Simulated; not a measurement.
**C$_{3}$H$_{4}$F$_{2}$: single-point calculation**

- system: C$_{3}$H$_{4}$F$_{2}$, SMILES CC(F)=CF
- method: HF/def2-SVP, RHF

The geometry was optimised with B3LYP/def2-SVP.

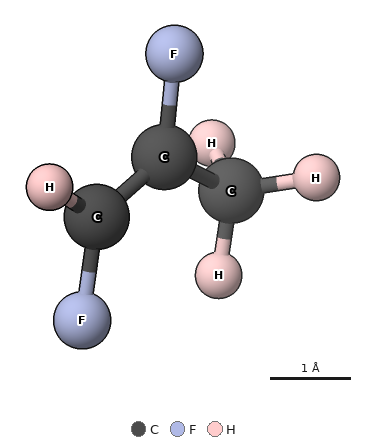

*The input geometry (ball-and-stick view, seen at a tilt).*

Bond lengths as drawn: C–C 1.34 to 1.49 Å, C–F 1.34 to 1.35 Å and C–H 1.09 to 1.10 Å.

### The input
```yaml
crystal:
  periodic: [false, false, false]
  atoms:
    - symbol: C
      position_ang: [-0.084714, -0.909128, -0.709802]
    - symbol: C
      position_ang: [0.474366, 0.196610, 0.112168]
    - symbol: F
      position_ang: [1.817058, 0.309722, 0.068946]
    - symbol: C
      position_ang: [-0.196119, 1.067737, 0.869783]
    - symbol: F
      position_ang: [-1.534215, 1.020403, 0.964721]
    - symbol: H
      position_ang: [-1.178734, -0.935627, -0.622797]
    - symbol: H
      position_ang: [0.325257, -1.879210, -0.381884]
    - symbol: H
      position_ang: [0.188168, -0.777694, -1.770426]
    - symbol: H
      position_ang: [0.277433, 1.860986, 1.452290]
basis:
  gaussian: {orbitals: def2-SVP}
hamiltonian: {xc: hf}
```

Run on 1 thread of Arm Neoverse V2, 24 GiB of memory available, shared host.

Launched with:
```bash
dft run job.yaml --threads 1 --pin off --max-ram 3480MiB --events-out events.jsonl --progress --plain --runs-dir runs
```

### What the program printed
```
Functional definition: HF
  name "HF"
  exchange = exact_x
  correlation = 0
1152 factors; their error is unknown
mean field evaluation 1: about -8556.4386 eV, gradient 2.9e1 eV
mean field evaluation 2: about -8558.1992 eV, gradient 1.1e1 eV
mean field evaluation 4: about -8558.4714 eV, gradient 6.6e-1 eV
mean field evaluation 8: about -8558.6317 eV, gradient 3.1e-1 eV
mean field -8558.63187216 eV, -314.5239200527 hartree, gradient 1.7e-5 eV, S^2 0.000000; 0 other end points of the search recorded, 0 dependent functions left out
reference -8558.63187216 eV, -314.5239200527 hartree; 20, 20 occupied and 70, 70 virtual orbitals, 1152 factors
Total energy: -8558.63187216 eV, -314.5239200527 hartree
```

### Key numbers

| quantity | value |
| --- | --- |
| outcome | converged |
| total energy | −314.523920 hartree |
| basis functions | 90 |
| SCF solution under orbital rotations | stable |
| peak memory | 0.13 GiB |

The run behind this (9 atoms in its input) needed 0.46 s of wall time on one thread of Arm Neoverse V2. The machine was shared, and the program was a development build.
